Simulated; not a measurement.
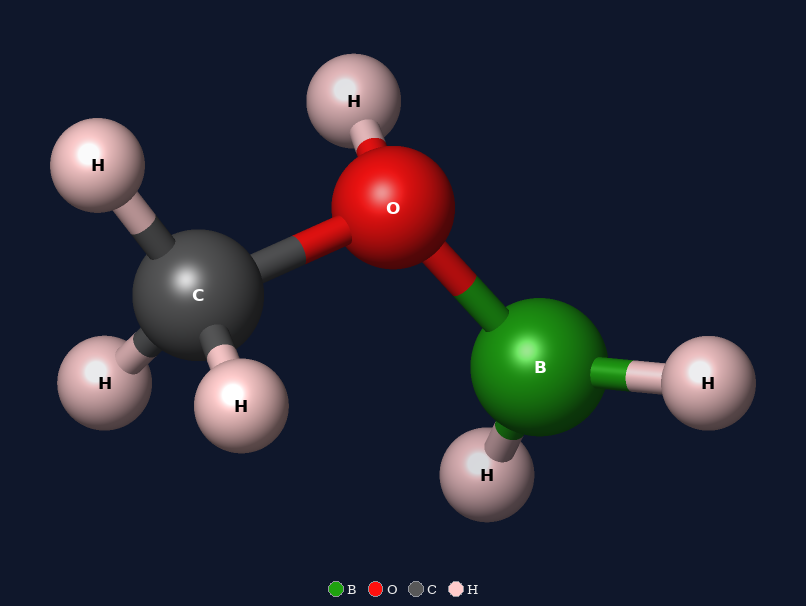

The picture comes from a calculation with the program.

The species has charge +1 and is a spin singlet. Geometry: atoms displaced at random (about 0.015 Å) from a stationary point of GFN2-xTB.

**What is the molecular formula?**

CH6BO(+), 9 atoms: 1 carbon, 6 hydrogen, 1 boron and 1 oxygen.

**How many bonds of each kind are drawn?**

3 C–H, 2 B–H, 1 B–O, 1 C–O, 1 O–H.

**Give a SMILES string for it.**

B[OH+]C

Time and hardware: the CCSD(T)/def2-TZVPP run behind this (9 atoms in its input) took 59 s (wall time) on 4 threads (processor not recorded). The program was a development build.
